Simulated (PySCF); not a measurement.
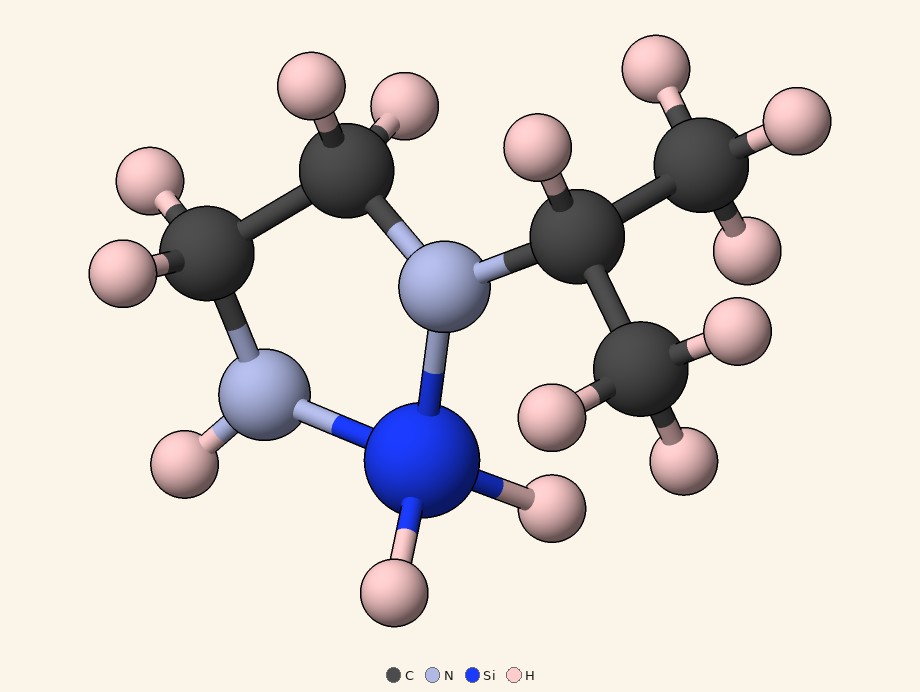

(Drawn from a calculation with PySCF.)

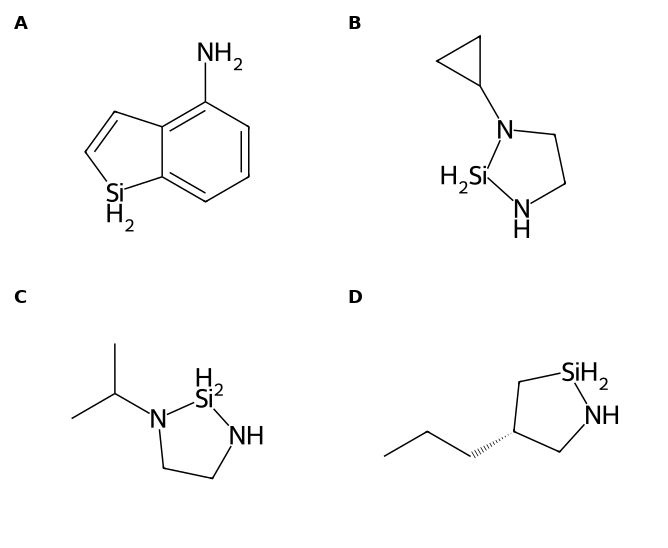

Which structural formula matches the 3D model?

Answer. C, `CC(C)N1CCN[SiH2]1`.

Time and hardware: 4 timed runs behind this (inputs of 19 to 23 atoms) needed 5.6 to 9.9 min of wall time each, on one thread of AMD EPYC or Intel Xeon at 2.5 GHz. The hosts were shared, so the times are rough.
